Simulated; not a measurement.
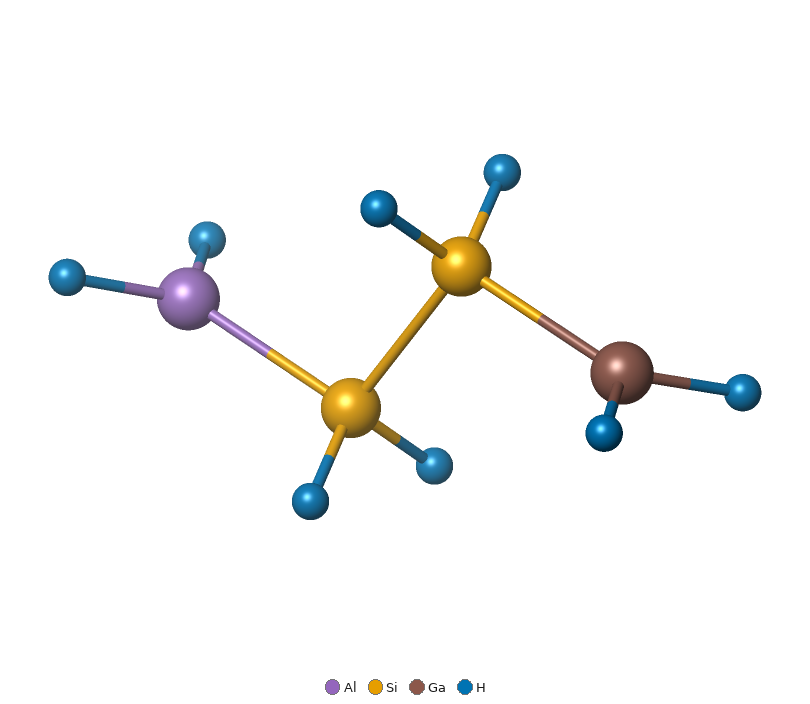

The picture shows the input geometry.

The calculation was set up as follows.

```yaml
crystal:
  periodic: [false, false, false]
  atoms:
    - {symbol: Al, position_ang: [-2.472577, 1.395550, 0.918814]}
    - {symbol: Si, position_ang: [-1.003798, 0.171802, -0.594265]}
    - {symbol: Si, position_ang: [1.006289, -0.185413, 0.579851]}
    - {symbol: Ga, position_ang: [2.460870, -1.379233, -0.905446]}
    - {symbol: H, position_ang: [-2.431169, 2.982615, 0.956339]}
    - {symbol: H, position_ang: [-3.384035, 0.604375, 1.950508]}
    - {symbol: H, position_ang: [-0.663588, 0.914987, -1.843258]}
    - {symbol: H, position_ang: [-1.527209, -1.167026, -0.996611]}
    - {symbol: H, position_ang: [0.679261, -0.938826, 1.825521]}
    - {symbol: H, position_ang: [1.539476, 1.147148, 0.988133]}
    - {symbol: H, position_ang: [2.417018, -2.949126, -0.967049]}
    - {symbol: H, position_ang: [3.379463, -0.596864, -1.912548]}
basis:
  gaussian: {orbitals: "6-31G*"}
hamiltonian: {xc: {name: revPBE}}
md: {timestep: 0.5 fs, n_steps: 50, ensemble: nve, temperature: 1000, initial_velocities: maxwell_boltzmann, seed: 881}
```

Command:

```sh
dft run in.yaml --threads 4 --pin off --events-out ev --progress --plain --max-ram 10444MiB
```

What the program printed (its end):

```
mean field -74841.71928303 eV, -2750.3824541118 hartree, gradient 6.9e-6 eV, S^2 0.000000; 1 other end points of the search recorded, 0 dependent functions left out
the calculation of the forces begins
reference -74841.71937260 eV, -2750.3824574037 hartree; 40, 40 occupied and 68, 68 virtual orbitals, 1368 factors
md step    50: t =    25.00 fs  T =   596.6 K  F+E_penalty+E_count = -74841.71928303 eV  E_kin = 0.771149 eV  conserved = -74840.94813444 eV  (26 SCF iters)
Total energy: -74841.71937260 eV, -2750.3824574037 hartree
Atom 0 at    -2.652164     1.386605     0.903103 Å, force     0.787883    -0.737044    -0.710549 eV/Å
Atom 1 at    -0.873476     0.180535    -0.604612 Å, force     0.050703     1.189700     0.261944 eV/Å
Atom 2 at     1.089899    -0.117524     0.761507 Å, force     0.805151     0.652845    -0.068943 eV/Å
Atom 3 at     2.437981    -1.411035    -0.970006 Å, force    -0.756541    -0.463000     1.335396 eV/Å
Atom 4 at    -2.767221     2.951905     0.906844 Å, force    -0.002466     0.514886    -0.078755 eV/Å
Atom 5 at    -3.451159     0.580407     2.006768 Å, force    -0.165103    -0.250005     0.166617 eV/Å
Atom 6 at    -0.219203     1.132844    -1.690564 Å, force    -0.533824    -0.598959     0.678498 eV/Å
Atom 7 at    -1.241914    -1.071025    -1.341999 Å, force    -0.102005    -0.144991     0.029399 eV/Å
Atom 8 at     1.047355    -0.601733     2.268901 Å, force    -0.127885     0.109907    -1.161685 eV/Å
Atom 9 at     1.602467     1.359519     0.840962 Å, force    -0.280972    -0.739654     0.075780 eV/Å
Atom 10 at     2.002297    -2.954659    -0.794620 Å, force     0.070336     0.075086    -0.171773 eV/Å
Atom 11 at     3.466268    -1.095640    -2.082183 Å, force     0.254721     0.391228    -0.355929 eV/Å
Dipole moment:    -0.137078     0.055018    -0.007905 e Å
```

Self-consistency was reached.

Cost: the run behind this (12 atoms in its input) needed 74 s (wall time) on 4 threads of Arm Neoverse V1. The host was shared, and the program was a development build.
